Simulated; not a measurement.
# Band gap of Si2As4W (MoSi2N4-type monolayer) from density functionals to GW

Which level of theory is worth its cost for the gap of Si2As4W (MoSi2N4-type monolayer)?

Method: density functionals, hybrids and G0W0, plane waves, PAW.

## Step 1: The structure

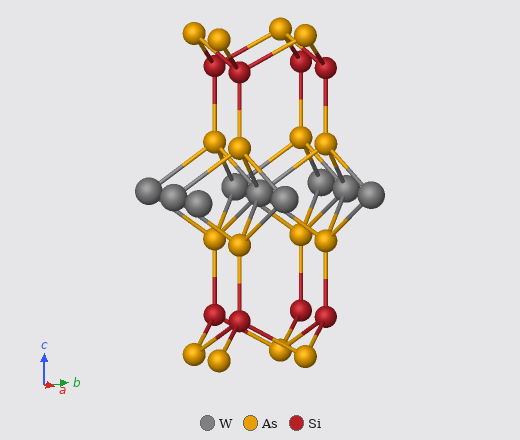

The cell as given, from the side, with the c axis up (tungsten grey, arsenic orange, silicon red). 2×2×1 cells are drawn. Bonds to atoms that aren't drawn are left out. Some periodic images of atoms are drawn too.

The cell holds 7 atoms: 1 W, 4 As and 2 Si. Its edges and angles: a = 3.552 Å, b = 3.552 Å, c = 42.800 Å, α = 90.0°, β = 90.0°, γ = 120.0°. Vacuum lies along c.

The structure was relaxed with LDA. The runs that relaxed it are not among those shown. Spin-orbit coupling is left out unless a step names it. The Coulomb interaction is cut off across the vacuum.

## Step 2: LDA on the 6×6×1 mesh

Levels along a band path, at the cheap level, show where the edges lie and whether the meshes to come will hold them.

This step: DFT, LDA, plane waves, PAW; PAW set soft_1.

input.yaml

```yaml
crystal:
  lattice:
    - [3.5515699494, 0.0, 0.0]
    - [-1.7757849747, 3.0757497995, 0.0]
    - [0.0, 0.0, 42.8]
  atoms:
    - { symbol: W, position: [0.0, 0.0, 0.5] }
    - { symbol: As, position: [0.3333333333, 0.6666666667, 0.5345136757] }
    - { symbol: As, position: [0.3333333333, 0.6666666667, 0.4654863243] }
    - { symbol: Si, position: [0.3333333333, 0.6666666667, 0.5886517272] }
    - { symbol: Si, position: [0.3333333333, 0.6666666667, 0.4113482728] }
    - { symbol: As, position: [0.6666666667, 0.3333333333, 0.6143724848] }
    - { symbol: As, position: [0.6666666667, 0.3333333333, 0.3856275152] }
  periodic: [true, true, false]
kpoints:
  mp_grid: { grid: [6, 6, 1] }
  band_path:
    path:
      - [0, 0, 0]
      - [0.5, 0, 0]
      - [0.3333333333333, 0.3333333333333, 0]
      - [0, 0, 0]
    npoints: 10
hamiltonian:
  xc: lda
  pseudopotentials: { kind: paw, paw: { folder: soft_1 }, xc_functional: pbe }
scf:
  occupations: { method: fermi_dirac, width: 0.02 }
  n_extra_bands: 6
output:
  eigenvalues: true
  forces: true
  stress: true
  write_density: true
  write_potential: true
  elf: true
  volumetric_format: npy
```

Launch:

```bash
$ dft run input.yaml --threads 4 --pin off --max-ram 17510MiB --backend cpu --events-out ev --progress --plain --runs-dir out
```

Numbers of over 12 decimals in the logs are rounded to 6 here.

The log of the run:

```text
scf.n_extra_bands = 6 over 41 filled bands (N_el = 82.0): the run solves 47 bands
Engine: dft, aarch64-unknown-linux-gnu
Pseudopotentials: kind: paw
Pseudopotential: W, paw, valence charge 14, recommended cutoff 420 eV (normal), soft_1/W.paw
Pseudopotential: As, paw, valence charge 15, recommended cutoff 420 eV (normal), soft_1/As.paw
Pseudopotential: Si, paw, valence charge 4, recommended cutoff 420 eV (normal), soft_1/Si.paw
Functional definition: SPW92
  exchange = slater_x
  correlation = pw_c
Crystal: 7 atoms, lattice volume = 467.536 Å³
Basis set: ecut = 420 eV, 9017 PW (Γ)
Bands: 47, of which v1, the nominal top of the filled ones, is band 41 counted from 1 (40 counted from 0)
Symmetry: 12 space group operations
Space group: P-6m2 (ITA 187), of the structure as read, at distance tolerance 7.8e-5 Å
k-points: 7 of 36 (time reversal used)
Non-local potential: W, projectors of the file, l = 0: 3, l = 1: 2, l = 2: 2, l = 3: 1
Non-local potential: As, projectors of the file, l = 0: 2, l = 1: 2, l = 2: 3, l = 3: 1
Non-local potential: Si, projectors of the file, l = 0: 2, l = 1: 2, l = 2: 1
PAW form: soft (Blöchl's): semilocal exchange-correlation on the pseudo side does not see the compensation charge
PAW frozen core: W, regenerated for the run's functional, and the local potential with it (the file was generated under x = pbe(κ = 0.804, μ = 0.219515), c = pbe(β = 0.066725))
PAW frozen core: As, regenerated for the run's functional, and the local potential with it (the file was generated under x = pbe(κ = 0.804, μ = 0.219515), c = pbe(β = 0.066725))
PAW frozen core: Si, regenerated for the run's functional, and the local potential with it (the file was generated under x = pbe(κ = 0.804, μ = 0.219515), c = pbe(β = 0.066725))
PAW one-centre angular grid: W, 590 points (default); XC on 64 Gauss nodes
PAW one-centre angular grid: As, 590 points (default); XC on 64 Gauss nodes
PAW one-centre angular grid: Si, 110 points (default); XC on 64 Gauss nodes
Initial density: superposition of atomic densities (neutral atoms: chi_scale 0, normalization atom)
Initial wavefunctions: pseudopotential atomic-orbital guess
Functional: x = slater, c = lda
SCF iter   1: F=—  HF=-30443.667260 eV  |F-HF|=—  |Δ(HF+E_count)|=         —  Δρ=2.19e-2  dr2=3.68e0  ethr=3.10e-3  ⟨swp⟩=12.7  Hψ=1851  notcnv=0
preconditioner: auto → Resta (q_TF=auto, 2.041 Å⁻¹)  ε∞=2.6  [insulator: Δε(μ)=0.356 eV  Ē_g=7.898 eV  σ=0.020 eV  W_gap=1.00  n_scr=26 (ndim 8)  ℏωp=10.0 eV  f_vac=0.680  D(μ)=0.00/eV (n_scr^D=0)  ε∞_Penn≈2.6  vacuum switching on, ρ_ref=4.5e-3 e/Å³]
SCF iter   2: F=—  HF=-30443.018361 eV  |F-HF|=—  |Δ(HF+E_count)|=   6.49e-1  Δρ=1.25e-2  dr2=1.72e0  ethr=3.10e-3  ⟨swp⟩=4.4  Hψ=603  notcnv=0  defer=10
SCF iter   3: F=—  HF=-30442.966894 eV  |F-HF|=—  |Δ(HF+E_count)|=   5.15e-2  Δρ=8.38e-3  dr2=2.14e0  ethr=2.10e-3  ⟨swp⟩=4.1  Hψ=628  notcnv=0  defer=3
SCF iter   4: F=—  HF=-30442.730938 eV  |F-HF|=—  |Δ(HF+E_count)|=   2.36e-1  Δρ=1.83e-3  dr2=2.41e-2  ethr=2.10e-3  ⟨swp⟩=3.7  Hψ=518  notcnv=0  defer=10
SCF iter   5: F=—  HF=-30442.722039 eV  |F-HF|=—  |Δ(HF+E_count)|=   8.90e-3  Δρ=6.04e-4  dr2=1.70e-3  ethr=2.94e-5  ⟨swp⟩=4.1  Hψ=804  notcnv=0  defer=10
SCF iter   6: F=—  HF=-30442.722249 eV  |F-HF|=—  |Δ(HF+E_count)|=   2.11e-4  Δρ=2.59e-4  dr2=6.91e-4  ethr=2.08e-6  ⟨swp⟩=3.0  Hψ=532  notcnv=0  defer=10
SCF iter   7: F=—  HF=-30442.722219 eV  |F-HF|=—  |Δ(HF+E_count)|=   3.00e-5  Δρ=7.04e-5  dr2=8.12e-5  ethr=8.42e-7  ⟨swp⟩=3.0  Hψ=457  notcnv=0  defer=10
SCF iter   8: F=—  HF=-30442.722322 eV  |F-HF|=—  |Δ(HF+E_count)|=   1.02e-4  Δρ=2.49e-5  dr2=7.07e-6  ethr=9.90e-8  ⟨swp⟩=3.1  Hψ=529  notcnv=0  defer=10
SCF iter   9: F=—  HF=-30442.722323 eV  |F-HF|=—  |Δ(HF+E_count)|=   1.70e-6  Δρ=8.48e-6  dr2=2.06e-6  ethr=8.63e-9  ⟨swp⟩=2.9  Hψ=516  notcnv=0  defer=10
SCF iter  10: F=-30442.722323 eV  HF=-30442.722323 eV  |F-HF|=1.98e-9  |Δ(HF+E_count)|=   7.14e-8  Δρ=1.77e-6  dr2=3.61e-8  ethr=1.22e-10  ⟨swp⟩=25.4  Hψ=3731  notcnv=0
SCF 1 converged in 10 iterations: F = -30442.722323 eV  dr2 = 3.61e-8
[...]
NSCF: frozen V_eff on 31 k-points
WARN: The output density's exchange-correlation potential varies sharply where the density is thin. Do not read a vacuum level from v_tot or v_xc, or from such a field of the output density. On a cell that repeats whose density bears no net charge and no dipole along the vacuum's axis use v_es (v_loc + v_h of the components); under efield.dipole_correction with no amplitude use v_es + v_field, which holds any externa [...]
SCF converged after 10 iterations
Free energy (F): -30442.722323 eV
Harris-Foulkes:  -30442.722323 eV  (|F-HF|=1.98e-9)
Internal energy: -30442.722323 eV  (E = F + TS)
E sigma→0 (E₀):  -30442.722323 eV
Entropy (-TS):   -0.000000 eV (-0.000 meV/atom)
Fermi energy:    -4.626068 eV
--- Per-component energies (eV) ---
  E_band       = -2388.064193
  E_kinetic    = 901.799072
  E_local      = -391365.195336  (includes V_loc(G=0)·N_el)
  E_nonlocal   = -1528.786408
  E_hartree    = 195438.265063
  E_xc         = -660.768260
  E_vxc        = -626.254396  (∫ρ·V_xc dr)
  E_paw        = -17024.581139  (= ΣΔE_a)
  E_vpaw       = -646.088879  (= ΣTr[D̂ρ^β])
  E_aug_tail   = 0.000182  (compensation charges beyond the density's cutoff)
  E_ewald      = 183787.791675
  E_core_change = 8.752827  (= ΣΔE_core)
  E_smearing   = -0.000000  (= −TS)
  E_closure    = -0.000000  (closes the sum)
  Σ components = -30442.722323   (vs F -30442.722323, Δ=0.00e0)
--- Forces (eV/Å), atoms counted from 1 ---
  atom   1  W      0.00000000     0.00000000     0.00000000
  atom   2  As     0.00000000    -0.00000000     0.00017549
  atom   3  As     0.00000000    -0.00000000    -0.00017549
  atom   4  Si     0.00000000     0.00000000    -0.00160875
  atom   5  Si    -0.00000000     0.00000000     0.00160875
  atom   6  As    -0.00000000     0.00000000     0.00043752
  atom   7  As    -0.00000000     0.00000000    -0.00043752
  max |Σ_I F_I| component: 5.54e-17 eV/Å
--- 2D stress c σ (N/m, compression-positive) ---
       -0.007184       0.000000       0.000000
        0.000000      -0.007184       0.000000
        0.000000       0.000000       0.000000
  P = ½ c Tr σ = -0.0072 N/m
--- Band table (eV; the first three rows and the last of 7) ---
  k-point 0: bands = [... 37 lower, -5.7096, -5.6639, -5.6639, -5.2578, -2.4191, -2.4075, -2.1876, -2.1876, ... 2 higher]
  k-point 1: bands = [... 37 lower, -6.3586, -6.2444, -6.0934, -5.4426, -3.0928, -2.9525, -2.1158, -2.1080, ... 2 higher]
  k-point 2: bands = [... 37 lower, -7.0181, -6.4216, -6.3120, -5.9974, -3.6856, -3.4977, -3.3413, -2.8689, ... 2 higher]
  k-point 6: bands = [... 37 lower, -7.1699, -6.9768, -6.9067, -4.8774, -4.3747, -3.8128, -2.9287, -2.7032, ... 2 higher]
```

The job ended after 15 s (4 threads of Arm Neoverse V1, shared host; peak memory 1 GiB; 59 s of CPU time).

The column dr2 measures how far the density is from self-consistency, as an energy; F and HF (Harris–Foulkes) agree once it is small.

Numbers from this step:

* filled bands: 41
* gap: 0.5027 eV
* valence top at: K
* conduction bottom at: K
* least direct gap: 0.5027 eV
* cell height: 42.80 Å
* thickness between outer atoms: 9.790 Å
* ionisation potential (top face): 4.877 eV
* electron affinity (top face): 4.375 eV

The gap is direct, at (0.333, 0.333, 0.000).

## Step 3: LDA+SOC on the 9×9×1 mesh

Spin-orbit coupling can split or shift the edges; a non-collinear run measures by how much.

This step: DFT, LDA with spin-orbit coupling, plane waves, PAW; PAW set soft_1.

Changes to input.yaml since step 2:

```diff
@@ -15,3 +15,3 @@
 kpoints:
-  mp_grid: { grid: [6, 6, 1] }
+  mp_grid: { grid: [9, 9, 1] }
   band_path:
@@ -25,6 +25,9 @@
   xc: lda
-  pseudopotentials: { kind: paw, paw: { folder: soft_1 }, xc_functional: pbe }
+  pseudopotentials: { kind: paw_fr, paw: { folder: soft_1 }, xc_functional: pbe }
 scf:
   occupations: { method: fermi_dirac, width: 0.02 }
-  n_extra_bands: 6
+  n_extra_bands: 12
+magnetization:
+  noncollinear: true
+  spin_orbit: true
 output:
@@ -33,5 +36 @@
   stress: true
-  write_density: true
-  write_potential: true
-  elf: true
-  volumetric_format: npy
```

The log of the run:

```text
[...]
non-collinear run that drives no moment, with spin-orbit: no starting moment large enough to seed its density (crystal.atoms[].spin), no starting occupations that ask for one, no magnetisation constraint and no magnetic field, so the semilocal B_xc is pinned to zero
Crystal: 7 atoms, lattice volume = 467.536 Å³
Basis set: ecut = 420 eV, 9017 PW (Γ)
Bands: 94, of which v1, the nominal top of the filled ones, is band 82 counted from 1 (81 counted from 0)
Symmetry: 12 space group operations + 12 with time reversal
[...]
k-points: 12 of 81 (time reversal used)
Projection manifold: j_resolved (fully-relativistic pseudo-atomic orbitals)
[...]
atom   3  As     0.00000000    -0.00000000     0.00501608
  atom   4  Si     0.00000000     0.00000000    -0.01497152
  atom   5  Si     0.00000000     0.00000000     0.01497152
  atom   6  As     0.00000000     0.00000000     0.02521027
  atom   7  As     0.00000000     0.00000000    -0.02521027
  max |Σ_I F_I| component: 9.41e-17 eV/Å
--- 2D stress c σ (N/m, compression-positive) ---
       -0.150529       0.000000       0.000000
        0.000000      -0.150529       0.000000
        0.000000       0.000000       0.000000
  P = ½ c Tr σ = -0.1505 N/m
--- Band table (eV; the first three rows and the last of 12) ---
  k-point 0: bands = [... 78 lower, -5.5657, -5.5657, -5.1907, -5.1907, -2.4268, -2.4268, -2.4234, -2.4234, ... 8 higher]
  k-point 1: bands = [... 78 lower, -5.9244, -5.9244, -5.2504, -5.2504, -2.7850, -2.7850, -2.6848, -2.6848, ... 8 higher]
  k-point 2: bands = [... 78 lower, -6.2262, -6.2262, -5.6326, -5.6326, -3.3150, -3.3150, -3.1201, -3.1201, ... 8 higher]
  k-point 11: bands = [... 78 lower, -6.9080, -6.9077, -5.1311, -4.6321, -4.4018, -4.3794, -3.9587, -3.6953, ... 8 higher]
[key lines of the parts left out:]
SCF converged after 11 iterations
Magnetization: |M| = 0.0000 μB,  M = (+0.0000, +0.0000, +0.0000) μB
Free energy (F): -30466.864229 eV
Fermi energy:    -4.519762 eV
```

Run time: 3.3 min. Hardware: 4 threads; peak memory 3.5 GiB.

Numbers from this step:

```yaml
filled_bands: 82
gap: 0.2303 eV
valence_top_at: K
conduction_bottom_at: K
least_direct_gap: 0.2303 eV
cell_height: 42.80 Å
thickness_between_outer_atoms: 9.790 Å
ionisation_potential_top_face: 4.632 eV
electron_affinity_top_face: 4.402 eV
```

The gap stands −0.27 eV against LDA.

## Step 4: HSE06 on the 6×6×1 mesh

HSE06 mixes in a quarter of exact exchange at short range. Exchange couples all pairs of k points, which makes a full band path dear, so levels are read on the mesh and at chosen points.

This step: DFT, HSE06, plane waves, PAW; PAW set soft_1.

input.yaml

```yaml
crystal:
  lattice:
    - [3.5515699494, 0.0, 0.0]
    - [-1.7757849747, 3.0757497995, 0.0]
    - [0.0, 0.0, 42.8]
  atoms:
    - { symbol: W, position: [0.0, 0.0, 0.5] }
    - { symbol: As, position: [0.3333333333, 0.6666666667, 0.5345136757] }
    - { symbol: As, position: [0.3333333333, 0.6666666667, 0.4654863243] }
    - { symbol: Si, position: [0.3333333333, 0.6666666667, 0.5886517272] }
    - { symbol: Si, position: [0.3333333333, 0.6666666667, 0.4113482728] }
    - { symbol: As, position: [0.6666666667, 0.3333333333, 0.6143724848] }
    - { symbol: As, position: [0.6666666667, 0.3333333333, 0.3856275152] }
  periodic: [true, true, false]
kpoints:
  mp_grid: { grid: [6, 6, 1] }
  band_path:
    path: [[0.0, 0.0, 0.0], [0.5, 0.0, 0.0], [0.3333333333, 0.3333333333, 0.0]]
    npoints: 1
hamiltonian:
  xc: hse06
  pseudopotentials: { kind: paw, paw: { folder: soft_1 } }
scf:
  occupations: { method: fixed }
  n_extra_bands: 6
  convergence: { dr2_threshold: 1.0e-10 }
output:
  eigenvalues: true
```

The log of the run:

```text
[...]
davidson cushion auto → on  (no smearing: the cushion is to keep the highest requested band from converging to the state above it; pin scf.eigensolver.cushion to override)
Crystal: 7 atoms, lattice volume = 467.536 Å³
Basis set: ecut = 420 eV, 9017 PW (Γ)
Bands: 47, of which v1, the nominal top of the filled ones, is band 41 counted from 1 (40 counted from 0)
Symmetry: 12 space group operations
[...]
k-points: 7 of 36 (time reversal used)
[...]
k-point 0: bands = [... 37 lower, -6.0057, -5.9400, -5.9400, -5.4244, -1.6421, -1.6421, -1.6294, -1.6125, ... 2 higher]
  k-point 1: bands = [... 37 lower, -6.7036, -6.5625, -6.4130, -5.6399, -2.5922, -2.4229, -1.5864, -1.4776, ... 2 higher]
  k-point 2: bands = [... 37 lower, -7.4224, -6.7656, -6.6515, -6.2332, -3.2235, -3.0005, -2.8359, -2.3842, ... 2 higher]
  k-point 6: bands = [... 37 lower, -7.6253, -7.3734, -7.3017, -4.8690, -4.0903, -3.2834, -2.4291, -2.0361, ... 2 higher]
  the weakly bound empty levels are not read free of the cell's end (exact_exchange)
[key lines of the parts left out:]
Free energy (F): -31088.820385 eV
Fermi energy:    -4.868955 eV
```

It took 3 min on 4 threads; peak memory 8.3 GiB; 11 min of CPU time.

Numbers from this step:

```
gap                             : 0.7786 eV
valence top at                  : K
conduction bottom at            : K
least direct gap                : 0.7786 eV
ionisation potential (top face) : 4.869 eV
electron affinity (top face)    : 4.090 eV
```

The gap stands +0.28 eV against LDA.

## Step 5: PBE0 on the 6×6×1 mesh

PBE0 differs from HSE06 by long-range exchange, so the pair shows what that tail is worth.

This step: DFT, PBE0, plane waves, PAW; PAW set soft_1.

Changes to input.yaml since step 4:

```diff
@@ -20,3 +20,3 @@
 hamiltonian:
-  xc: hse06
+  xc: pbe0
   pseudopotentials: { kind: paw, paw: { folder: soft_1 } }
@@ -25,3 +25,2 @@
   n_extra_bands: 6
-  convergence: { dr2_threshold: 1.0e-10 }
 output:
```

The log of the run:

```text
[...]
Crystal: 7 atoms, lattice volume = 467.536 Å³
Basis set: ecut = 420 eV, 9017 PW (Γ)
Bands: 47, of which v1, the nominal top of the filled ones, is band 41 counted from 1 (40 counted from 0)
Symmetry: 12 space group operations
[...]
k-points: 7 of 36 (time reversal used)
[...]
k-point 0: bands = [... 37 lower, -6.3457, -6.2755, -6.2755, -5.7657, -1.2952, -1.2931, -1.2931, -1.2786, ... 2 higher]
  k-point 1: bands = [... 37 lower, -7.0523, -6.9083, -6.7615, -5.9869, -2.2576, -2.0853, -1.2290, -1.1268, ... 2 higher]
  k-point 2: bands = [... 37 lower, -7.7862, -7.1183, -7.0122, -6.5926, -2.8839, -2.6638, -2.4971, -2.0333, ... 2 higher]
  k-point 6: bands = [... 37 lower, -7.9977, -7.7419, -7.6680, -5.1515, -3.8030, -2.9449, -2.0837, -1.6704, ... 2 higher]
  the weakly bound empty levels are not read free of the cell's end (exact_exchange)
[key lines of the parts left out:]
Free energy (F): -31086.536603 eV
Fermi energy:    -5.151494 eV
```

Elapsed: 2.8 min, on 4 threads; peak memory 8.2 GiB.

This step gave:

```
gap                             : 1.349 eV
valence top at                  : K
conduction bottom at            : K
least direct gap                : 1.349 eV
ionisation potential (top face) : 5.151 eV
electron affinity (top face)    : 3.803 eV
```

The gap stands +0.85 eV against LDA.

(Part 1 of 2 ends here.)

[Paths, hosts, dates, memory and timing lines, banners, echoed tables and standing remarks are left out of the program output.]

[Logs are printed without paths, hosts, clocks, repeated set-up lines and the standing remarks that a program may print on its own settings, such as how far it seeks lower states.]

[Runs of the session that timed out or met a known fault of the program may be left out.]

[Cells called generated may have been cut or substituted from an entry of the Crystallography Open Database or the Materials Project.]

[Hosts, paths, dates, database ids (printed as entryN), source tags and the programs' standing remarks are cut or masked in the printed files.]
